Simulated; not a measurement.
## Quasiparticle gap of BP (honeycomb monolayer)

How far does one-shot GW move the PBE gap of BP (honeycomb monolayer)?

Main program and level: unnamed code; PBE, then G0W0 on it, plane waves, PAW.

In doubt: masses and optical values from hybrid runs of this build are listed as unsure (in some of the runs), which bears on the screening that GW takes from such a start.

### Step 1. The starting structure

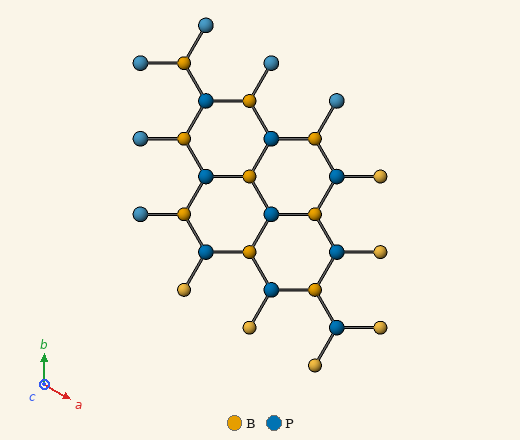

The starting structure, seen from above (boron orange, phosphorus blue). 3×3×1 cells are drawn. Some periodic images of atoms are drawn too.

The cell holds 2 atoms: 1 B and 1 P. Its edges and angles: a = 3.213 Å, b = 3.213 Å, c = 23.200 Å, α = 90.0°, β = 90.0°, γ = 120.0°. Vacuum lies along c.

The structure was relaxed with PBE. The runs that relaxed it are not among those shown. The Coulomb interaction is cut off across the vacuum.

### Step 2. The PBE band structure

Levels along a band path and on the mesh show where this functional puts the band edges.

This step: DFT, PBE, plane waves, PAW; PAW set soft_1.

The input, input.yaml:

```yaml
crystal:
  lattice:
    - [3.2134492997, 0.0, 0.0]
    - [-1.6067246498, 2.7829287273, 0.0]
    - [0.0, 0.0, 23.2]
  atoms:
    - { symbol: B, position: [0.3333333333, 0.6666666667, 0.4999992744] }
    - { symbol: P, position: [0.6666666667, 0.3333333333, 0.5000007256] }
  periodic: [true, true, false]
kpoints:
  mp_grid: { grid: [9, 9, 1] }
  band_path:
    path:
      - [0, 0, 0]
      - [0.5, 0, 0]
      - [0.3333333333333, 0.3333333333333, 0]
      - [0, 0, 0]
    npoints: 10
hamiltonian:
  xc: pbe
  pseudopotentials: { kind: paw, paw: { folder: soft_1 } }
scf:
  occupations: { method: fermi_dirac, width: 0.02 }
  n_extra_bands: 4
output:
  eigenvalues: true
  write_density: true
  write_potential: true
  elf: true
  volumetric_format: npy
```

Command:

```console
$ dft run input.yaml --threads 4 --pin off --max-ram 17510MiB --backend cpu --events-out ev --progress --plain --runs-dir out
```

Numbers of over 12 decimals in the logs are rounded to 6 here.

Output:

```text
Warning: the atoms were moved onto the symmetric positions of the space group found under crystal.symmetry.tolerance 1.0e-5 (fractional; no operation is sought that the atoms, as they stand in a round, miss by more than twice it, and no atom is moved by as much as it), and the run uses the moved positions. Before a round's move an operation carried an atom to 3.37e-5 Å from where it should land, the largest such dist [...]
scf.n_extra_bands = 4 over 4 filled bands (N_el = 8.0): the run solves 8 bands
Engine: dft, aarch64-unknown-linux-gnu
Pseudopotentials: kind: paw
Pseudopotential: B, paw, valence charge 3, recommended cutoff 420 eV (normal), soft_1/B.paw
Pseudopotential: P, paw, valence charge 5, recommended cutoff 420 eV (normal), soft_1/P.paw
Functional definition: PBE
  parameter kappa = 0.804
  parameter beta = 0.066725
  exchange = pbe_x(kappa = kappa, mu = beta*pi^2/3)
  correlation = pbe_c(beta = beta)
Crystal: 2 atoms, lattice volume = 207.473 Å³
Basis set: ecut = 420 eV, 4085 PW (Γ)
Bands: 8, of which v1, the nominal top of the filled ones, is band 4 counted from 1 (3 counted from 0)
Symmetry: 12 space group operations
Space group: P-6m2 (ITA 187), of the structure as read, at distance tolerance 5.9e-5 Å
k-points: 12 of 81 (time reversal used)
Non-local potential: B, projectors of the file, l = 0: 2, l = 1: 2, l = 2: 1
Non-local potential: P, projectors of the file, l = 0: 2, l = 1: 2, l = 2: 1
PAW form: soft (Blöchl's): semilocal exchange-correlation on the pseudo side does not see the compensation charge
PAW one-centre angular grid: B, 110 points (default); XC on 64 Gauss nodes
PAW one-centre angular grid: P, 110 points (default); XC on 64 Gauss nodes
Initial density: superposition of atomic densities (neutral atoms: chi_scale 0, normalization atom)
Initial wavefunctions: pseudopotential atomic-orbital guess
Functional: x = pbe(κ = 0.804, μ = 0.219515), c = pbe(β = 0.066725)
SCF iter   1: F=—  HF=-912.491655 eV  |F-HF|=—  |Δ(HF+E_count)|=         —  Δρ=3.09e-2  dr2=2.40e0  ethr=3.10e-3  ⟨swp⟩=12.2  Hψ=1345  notcnv=0
preconditioner: auto → LDOS  [metal: Δε(μ)=0.038 eV  Ē_g=11.972 eV  σ=0.020 eV  W_gap=0.45  n_scr=10 (ndim 8)  ℏωp=7.3 eV  f_vac=0.766  D(μ)=0.99/eV (n_scr^D=6)  β→1.0]
SCF iter   2: F=—  HF=-911.646114 eV  |F-HF|=—  |Δ(HF+E_count)|=   8.46e-1  Δρ=9.63e-3  dr2=1.32e-1  ethr=3.10e-3  ⟨swp⟩=4.8  Hψ=392  notcnv=0
preconditioner: auto → none  [insulator: Δε(μ)=1.117 eV  Ē_g=11.187 eV  σ=0.020 eV  W_gap=1.00  n_scr=10 (ndim 8)  ℏωp=7.3 eV  f_vac=0.781  D(μ)=0.00/eV (n_scr^D=0)  ε∞_Penn≈1.4  β→0.5]
SCF iter   3: F=—  HF=-911.677448 eV  |F-HF|=—  |Δ(HF+E_count)|=   3.13e-2  Δρ=1.95e-3  dr2=4.44e-3  ethr=1.65e-3  ⟨swp⟩=3.7  Hψ=283  notcnv=0
SCF iter   4: F=—  HF=-911.684747 eV  |F-HF|=—  |Δ(HF+E_count)|=   7.30e-3  Δρ=7.71e-4  dr2=1.62e-3  ethr=5.55e-5  ⟨swp⟩=4.4  Hψ=288  notcnv=0
SCF iter   5: F=—  HF=-911.684583 eV  |F-HF|=—  |Δ(HF+E_count)|=   1.64e-4  Δρ=7.67e-5  dr2=5.92e-6  ethr=2.02e-5  ⟨swp⟩=3.6  Hψ=208  notcnv=0
SCF iter   6: F=—  HF=-911.684583 eV  |F-HF|=—  |Δ(HF+E_count)|=   3.44e-7  Δρ=1.68e-5  dr2=6.39e-7  ethr=7.39e-8  ⟨swp⟩=3.1  Hψ=222  notcnv=0
SCF iter   7: F=-911.684583 eV  HF=-911.684583 eV  |F-HF|=5.29e-8  |Δ(HF+E_count)|=   2.25e-8  Δρ=1.15e-6  dr2=2.13e-9  ethr=1.25e-9  ⟨swp⟩=7.9  Hψ=622  notcnv=0
SCF 1 converged in 7 iterations: F = -911.684583 eV  dr2 = 2.13e-9
  greatest PAW one-centre occupation: 0.767 electrons in one spin orbital (limit 2), on the P atom at site 1 (counted from 0), in its partial waves of l = 0
NSCF: frozen V_eff on 31 k-points
WARN: The output density's exchange-correlation potential varies sharply where the density is thin. Do not read a vacuum level from v_tot or v_xc, or from such a field of the output density. On a cell that repeats whose density bears no net charge and no dipole along the vacuum's axis use v_es (v_loc + v_h of the components); under efield.dipole_correction with no amplitude use v_es + v_field, which holds any externa [...]
SCF converged after 7 iterations
Free energy (F): -911.684583 eV
Harris-Foulkes:  -911.684583 eV  (|F-HF|=5.29e-8)
Internal energy: -911.684583 eV  (E = F + TS)
E sigma→0 (E₀):  -911.684583 eV
Fermi energy:    -4.674112 eV
--- Per-component energies (eV) ---
  E_band       = -89.097755
  E_kinetic    = 117.413969
  E_local      = -3424.638854  (includes V_loc(G=0)·N_el)
  E_nonlocal   = 40.685917
  E_hartree    = 1643.094911
  E_xc         = -104.960644
  E_vxc        = -98.457742  (∫ρ·V_xc dr)
  E_paw        = -636.391203  (= ΣΔE_a)
  E_vpaw       = -10.290676  (= ΣTr[D̂ρ^β])
  E_aug_tail   = 0.000005  (compensation charges beyond the density's cutoff)
  E_ewald      = 1453.111316
  E_smearing   = -0.000000  (= −TS)
  E_closure    = 0.000000  (closes the sum)
  Σ components = -911.684583   (vs F -911.684583, Δ=0.00e0)
--- Band table (eV; the first three rows and the last of 12) ---
  k-point 0: bands = ["-18.8010", "-9.2591", "-6.7840", "-6.7840", "-1.3598 (-1.3599°)", "-0.4727", "-0.4727", "-0.2348"]
  k-point 1: bands = ["-18.6140", "-9.0559", "-7.6882", "-7.1273", "-1.1649 (-1.1650°)", "-0.7628 (-0.7629°)", "-0.0004", "0.2684"]
  k-point 2: bands = ["-18.0629", "-9.5798", "-8.4559", "-7.8080", "-1.4467", "-0.3967 (-0.3968°)", "0.5003", "0.7461"]
  k-point 11: bands = ["-15.3784", "-13.0327", "-11.3832", "-5.1204", "-4.2278", "1.2595", "2.1497", "3.3227"]
  ° read free of the cell's end (the report's vacuum.weakly_bound_levels)
```

Elapsed: 2.5 s, on 4 threads of Arm Neoverse V1, shared host; peak memory 0.4 GiB.

This step gave:

```yaml
filled_bands: 4
gap: 0.8926 eV
valence_top_at: K
conduction_bottom_at: K
least_direct_gap: 0.8926 eV
cell_height: 23.2 Å
thickness_between_outer_atoms: 0 Å
ionisation_potential_top_face: 5.120 eV
electron_affinity_top_face: 4.228 eV
```

Over mesh and path the gap is 0.893 eV, direct, at k = (0.333, 0.333, 0.000). The program's warnings for this run: structure snapped to symmetry; xc potential rough in thin density.

The electronic bands at the labelled points (eV, zero at the top of the highest nominally filled band; v1 is the highest filled band, c1 the lowest empty one):

```csv
point,v4,v3,v2,v1,c1,c2,c3,c4
Γ,-13.68,-4.14,-1.66,-1.66,3.76,4.65,4.65,4.89
M,-10.90,-8.32,-3.65,-1.05,1.47,2.83,7.83,8.78
K,-10.26,-7.91,-6.26,0.00,0.89,6.38,7.27,8.44
Γ,-13.68,-4.14,-1.66,-1.66,3.76,4.65,4.65,4.89
```

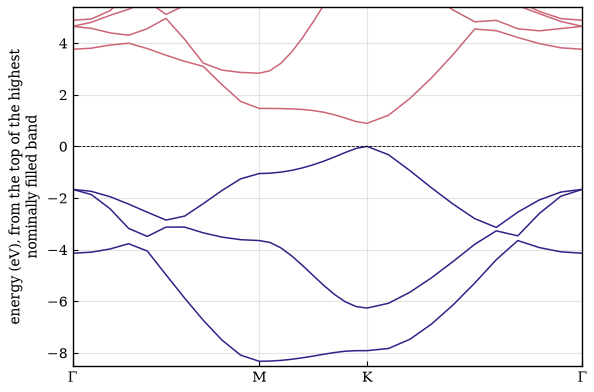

Electronic bands along the path; lines of filled and empty bands in two colours.

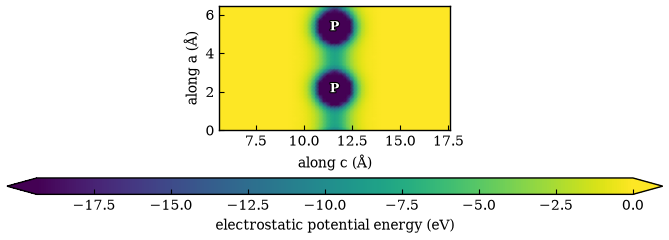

Electrostatic potential energy in the ca plane at fractional y = 0.333, with atoms of P within 0.2 Å of it. With pseudopotentials it is smooth inside the atoms' cores, unlike the true potential. The far vacuum is left out of the map.

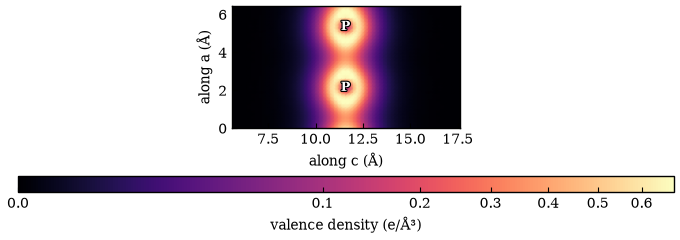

Valence density in the ca plane at fractional y = 0.333, with atoms of P within 0.2 Å of it. It is the smooth field of the valence electrons, not physical close to the nuclei. The colour scale is stretched toward low values. The far vacuum is left out of the map.

### Step 3. One-shot GW

G0W0 replaces the xc potential by a self-energy built once from the orbitals of the start. Levels are corrected in the window of bands that the input names, at points of the mesh.

This step: G0W0 on PBE, plane waves, PAW; PAW set soft_1.

input.yaml, the sections that differ from step 2:

```yaml
kpoints:
  mp_grid: { grid: [6, 6, 1] }
scf:
  occupations: { method: fixed }
  convergence: { dr2_threshold: 1.0e-10 }
gw:
  n_empty_bands: 402
  ecut_chi: 90.0
  qp_bands: [v2, c2]
  qp_kpoints: band_edges
  screening: { model: contour_deformation }
# crystal, hamiltonian: as in step 2
# output: removed
```

Output:

```text
[...]
Crystal: 2 atoms, lattice volume = 207.473 Å³
Basis set: ecut = 420 eV, 4085 PW (Γ)
Bands: 8, of which v1, the nominal top of the filled ones, is band 4 counted from 1 (3 counted from 0)
[... 1 set-up line as in the run before ...]
[...]
k-points: 7 of 36 (time reversal used)
[...]
SCF iter   1: F=—  HF=-912.465675 eV  |F-HF|=—  |Δ(HF+E_count)|=         —  Δρ=3.05e-2  dr2=2.31e0  ethr=3.10e-3  ⟨swp⟩=7.6  Hψ=517  notcnv=0  defer=13
[...]
SCF iter   9: F=-911.674686 eV  HF=-911.674686 eV  |F-HF|=6.37e-12  |Δ(HF+E_count)|=  8.30e-12  Δρ=1.16e-7  dr2=1.83e-11  ethr=1.25e-12  ⟨swp⟩=11.1  Hψ=469  notcnv=0
SCF 1 converged in 9 iterations: F = -911.674686 eV  dr2 = 1.83e-11
[...]
NSCF: frozen V_eff on 7 k-points
G₀W₀ screening: q 1/7
[... further progress lines ...]
SCF converged after 9 iterations
Free energy (F): -911.674686 eV
[...]
Internal energy: -911.674686 eV  (E = F + TS)
E sigma→0 (E₀):  -911.674686 eV
Fermi energy:    -5.113835 eV
[...]
--- Band table (eV; the first three rows and the last of 7) ---
[...]
° read free of the cell's end (the report's vacuum.weakly_bound_levels)
--- G₀W₀: contour deformation, 7 samples at zero and on the imaginary axis and 2 off it, 36 q-points, 402 empty bands' worth ---
  eigenvalues of the whole cell's RPA ε∞ on this k-mesh (on a slab, of 1 + 4πα/V) = 1.1058, 7.3137, 7.3137; static W/v taken at q = 0 is 0.383268
  gw.qp_kpoints: band_edges: 5 of 7 stored k-points solved, in 1 pass; an edge of the gap read off the rows below is read off those points alone
    valence top: of the k-points left out ik 5 came nearest to being solved in a further pass, in band 4 (counted from 1, as in the quasiparticle table): it holds the edge there only if its correction is more favourable than any solved in that band by at least 1.232 eV; those differ by 0.076 eV
    conduction bottom: of the k-points left out ik 5 came nearest to being solved in a further pass, in band 5 (counted from 1, as in the quasiparticle table): it holds the edge there only if its correction is more favourable than any solved in that band by at least 0.918 eV; those differ by 0.444 eV
  `?` marks the rows in doubt; gw_qp.tsv's column doubts and the gw_qp event give each row's grounds
    ik  band        ε_KS         Σx   Σc(E_QP)       V_xc       Z   E_QP_lin       E_QP  E_QP is
     0     3     -6.7859   -17.7456     2.2581   -15.1305  0.6137    -7.1635    -7.1428  root
     0     4     -6.7859   -17.7456     2.2581   -15.1305  0.6137    -7.1635    -7.1428  root
     0     5     -1.3602    -1.6845    -2.5741    -4.2401  0.6978    -1.3787    -1.3788  root
     0     6     -0.4725    -7.7077    -5.0109   -13.2103  0.6051     0.0676     0.0191  root
     1     3     -8.5830   -18.1599     2.9427   -14.8583  0.5771    -8.9656    -8.9418  root ?
     1     4     -7.4604   -17.7247     2.4695   -14.8858  0.6057    -7.8534    -7.8298  root
     1     5     -1.1761    -6.8565    -4.5535   -11.8204  0.6183    -0.7358    -0.7657  root
     1     6     -0.7590    -2.3249    -2.8158    -5.1824  0.6866    -0.7171    -0.7173  root
     2     3     -8.4023   -17.9176     2.8570   -14.6729  0.5899    -8.8152    -8.7900  root ?
     2     4     -7.5021   -14.0066     2.2693   -11.4192  0.5493    -7.8416    -7.8202  root ?
     2     5     -1.9618    -7.7046    -4.6126   -12.7427  0.6196    -1.5044    -1.5363  root
     2     6     -1.5949    -6.7885    -4.7158   -11.6924  0.5435    -1.4021    -1.4069  root ?
     3     3     -8.7692   -18.0237     3.0135   -14.6132  0.5887    -9.1938    -9.1662  root ?
     3     4     -6.1702   -13.6861     1.3428   -12.0156  0.5969    -6.5152    -6.4978  root ?
     3     5     -3.6518    -7.1308    -3.5520   -10.8846  0.6189    -3.4444    -3.4500  root
     3     6     -2.2866    -7.7450    -4.5315   -12.6894  0.6188    -1.8459    -1.8736  root
     6     3    -11.3844   -17.5540     4.0247   -13.2274  0.5078   -11.7096   -11.6862  root ?
     6     4     -5.1138   -13.7042     0.6809   -12.7303  0.6142    -5.4194    -5.4068  root
     6     5     -4.2335    -7.4720    -3.3237   -11.0068  0.6167    -4.0164    -4.0224  root
     6     6      1.2594    -3.4067    -4.2323    -7.7591  0.6798     1.3806     1.3794  root
```

It took 91 s on 4 threads; peak memory 2.7 GiB; 5.8 min of CPU time.

This step gave:

* bands summed: 406
* plane waves in the screening matrix: 425
* q-points in the mesh: 36
* G0W0 gap over the corrected points: 1.384 eV
* k of the valence top: 0.3333, 0.3333, 0
* k of the conduction bottom: 0.3333, 0.3333, 0
* starting gap on the mesh: 0.8803 eV
* Z at the valence top: 0.6142
* Z at the conduction bottom: 0.6167
* least direct G0W0 gap over the corrected points: 1.384 eV

Over 5 of 7 irreducible mesh points the G0W0 gap is 1.384 eV, direct, at k = (0.333, 0.333, 0.000). The PBE gap of this run on the mesh is 0.880 eV. The two states that bound the G0W0 gap lie that far apart at the start, so the correction of the gap is 1.384 − 0.880 = +0.504 eV. The start of this run differs from the step before in mesh (9×9×1 and 6×6×1). The program's warnings for this run: structure snapped to symmetry. The program marks 7 of the 20 corrected levels as in doubt (Z under floor), neither edge state among them.

Labels follow the order of the start: v1 is the top filled band, c1 the lowest empty one; levels that stay degenerate share a row, the window can cut a multiplet, doubted levels are not marked in this list, bands outside the window were not corrected, and the list may be a part of the corrected levels. The levels before and after the correction (eV, zero at the valence-band top of each column):

```csv
,conduction bottom,valence top
Kohn-Sham,0.88,0.00
G0W0,1.38,0.00
```

```csv
,level,occupation,energy (eV)
Kohn-Sham,(0.333 0.333 0) v2,2,-6.271
Kohn-Sham,(0.333 0.333 0) v1,2,0.000
Kohn-Sham,(0.333 0.333 0) c1,0,0.880
Kohn-Sham,(0.333 0.333 0) c2,0,6.373
G0W0,(0.333 0.333 0) v2,2,-6.279
G0W0,(0.333 0.333 0) v1,2,0.000
G0W0,(0.333 0.333 0) c1,0,1.384
G0W0,(0.333 0.333 0) c2,0,6.786
```

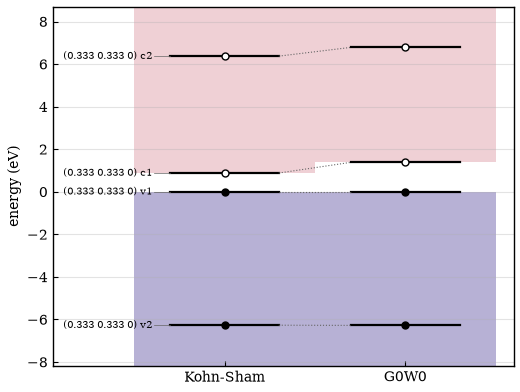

Levels before and after the correction. Shaded: valence and conduction bands. Filled marks are occupied levels, open marks empty ones.

The parts of the quasiparticle energy for the two states that bound the G0W0 gap, in eV on the run's own scale (QP = start + Σx + Σc − Vxc, with Σc at the quasiparticle energy):

```csv
edge,k,band,start,Σx,Σc,Vxc,Z,QP
valence top,"(0.333, 0.333, 0.000)",4,−5.114,−13.704,0.681,−12.730,0.614,−5.407
conduction bottom,"(0.333, 0.333, 0.000)",5,−4.234,−7.472,−3.324,−11.007,0.617,−4.022
```

### Step 4. The runs together

Each gap is the least one over the points named; times are wall times on shared hosts, not benchmarks. A G0W0 time includes the run's own self-consistent start. Rows marked * are further runs, not shown as steps, whose inputs differ from the G0W0 step on the same start in the columns given; solver thresholds can differ too.

```csv
level,mesh,"files, cutoff","bands summed, screening",points,gap (eV),valence top,conduction bottom,least direct gap (eV),time
PBE,9×9×1,"soft_1 PAW, 420 eV",-,mesh and path,0.893,"(0.333, 0.333, 0.000)","(0.333, 0.333, 0.000)",0.893,2.5 s
G0W0@PBE*,6×6×1,"soft_1 PAW, 420 eV","70, 27 eV",6 of 7 irreducible mesh points,1.355,"(0.333, 0.333, 0.000)","(0.333, 0.333, 0.000)",1.355,5.5 s
G0W0@PBE*,6×6×1,"soft_1 PAW, 420 eV","190, 54 eV",5 of 7 irreducible mesh points,1.370,"(0.333, 0.333, 0.000)","(0.333, 0.333, 0.000)",1.370,20 s
G0W0@PBE,6×6×1,"soft_1 PAW, 420 eV","406, 90 eV",5 of 7 irreducible mesh points,1.384,"(0.333, 0.333, 0.000)","(0.333, 0.333, 0.000)",1.384,91 s
G0W0@PBE*,6×6×1,"soft_1 PAW, 420 eV","742, 135 eV",5 of 7 irreducible mesh points,1.394,"(0.333, 0.333, 0.000)","(0.333, 0.333, 0.000)",1.394,5.4 min
G0W0@PBE*,9×9×1,"soft_1 PAW, 420 eV","190, 54 eV",8 of 12 irreducible mesh points,1.535,"(0.333, 0.333, 0.000)","(0.333, 0.333, 0.000)",1.535,53 s
G0W0@PBE*,3×3×1,"soft_1 PAW, 420 eV","190, 54 eV",all 3 irreducible mesh points,0.898,"(0.333, 0.333, 0.000)","(0.333, 0.333, 0.000)",0.898,6.9 s
```

### Step 5. Summary of results

| Quantity | Value |
| --- | --- |
| PBE gap over mesh and path | 0.893 eV, direct, at k = (0.333, 0.333, 0.000) |
| G0W0@PBE gap over 5 of 7 irreducible mesh points | 1.384 eV, direct, at k = (0.333, 0.333, 0.000) |
| estimated limit in bands and cutoff, on this mesh | 1.406 eV |
| GW settings | 6×6×1 mesh, 402 empty bands, screening to 90 eV, PAW set soft_1 files |
| known limits | finite bands, screening cutoff and k mesh; no spin-orbit coupling in G0W0; screening cutoff under 40 eV in some runs; crude mesh |

In words: Over 5 of 7 irreducible mesh points the G0W0 gap is 1.384 eV, direct, at k = (0.333, 0.333, 0.000). The PBE gap of this run on the mesh is 0.880 eV. The two states that bound the G0W0 gap lie that far apart at the start, so the correction of the gap is 1.384 − 0.880 = +0.504 eV. The valence state moves by −5.407 − (−5.114) = −0.293 eV and the conduction state by −4.022 − (−4.234) = +0.212 eV, on the run's own scale; with 70 bands the edge states move by +0.155 and +0.630 eV, so the split between the edges depends on the bands and cutoff. Both edges that PBE shows over mesh and path lie at k points where levels were corrected. Levels at other points were not corrected, so a lower G0W0 gap elsewhere in the zone is not ruled out. From 70 bands and 27 eV to 742 bands and 135 eV the gap moves by 1.394 − 1.355 = +0.039 eV (rung by rung 1.355, 1.370, 1.384, 1.394 eV); bands and screening cutoff rise together, so their parts are not told apart. A line in one over the bands through the two highest rungs gives 1.394 + (1.394 − 1.384) × 406 / (742 − 406) = 1.406 eV, and through the pair below 1.384 + (1.384 − 1.370) × 190 / (406 − 190) = 1.396 eV. The two agree within 0.03 eV and the same two states bound the gap in each rung, so 1.406 eV is taken as an estimate of the limit on this mesh. With the 9×9×1 mesh in place of the 6×6×1 mesh and all else as in the G0W0@PBE row with 190 bands, the gap differs by 1.535 − 1.370 = +0.165 eV, and that of the start by 0.893 − 0.880 = +0.013 eV. With the 3×3×1 mesh in place of the 6×6×1 mesh and all else as in the G0W0@PBE row with 190 bands, the gap differs by 0.898 − 1.370 = −0.472 eV, and that of the start by 0.776 − 0.880 = −0.104 eV. G0W0 on other starts in this series, not shown as steps and not all at these settings: 1.833 eV on HSE06 (6×6×1, soft_1 PAW, 190 bands, 54 eV). For the G0W0 step: the program's warnings for this run: structure snapped to symmetry. The program marks 7 of the 20 corrected levels as in doubt (Z under floor), neither edge state among them. For the further run with 70 bands on the 6×6×1 mesh, the program warns: structure snapped to symmetry. For the further run with 190 bands on the 6×6×1 mesh, the program warns: structure snapped to symmetry. For the further run with 742 bands on the 6×6×1 mesh, the program warns: structure snapped to symmetry. For the further run with 190 bands on the 9×9×1 mesh, the program warns: structure snapped to symmetry. For the further run with 190 bands on the 3×3×1 mesh, the program warns: structure snapped to symmetry. The G0W0 runs are scalar-relativistic. G0W0 is shown with one set of atomic data (soft_1 PAW), so the error from the files is not known here. A screening cutoff under 40 eV is crude: G0W0@PBE with 70 bands at 27 eV. The 3×3×1 mesh is crude for this cell: the images of its supercell lie only 10 Å apart.

[Paths, hosts, dates, memory and timing lines, banners, echoed tables and standing remarks are left out of the program output.]

[Logs are printed without paths, hosts, clocks, repeated set-up lines and the standing remarks that a program may print on its own settings, such as how far it seeks lower states.]

[Runs of the session that timed out or met a known fault of the program may be left out.]

[Cells called generated may have been cut or substituted from an entry of the Crystallography Open Database or the Materials Project.]

[Hosts, paths, dates, database ids (printed as entryN), source tags and the programs' standing remarks are cut or masked in the printed files.]
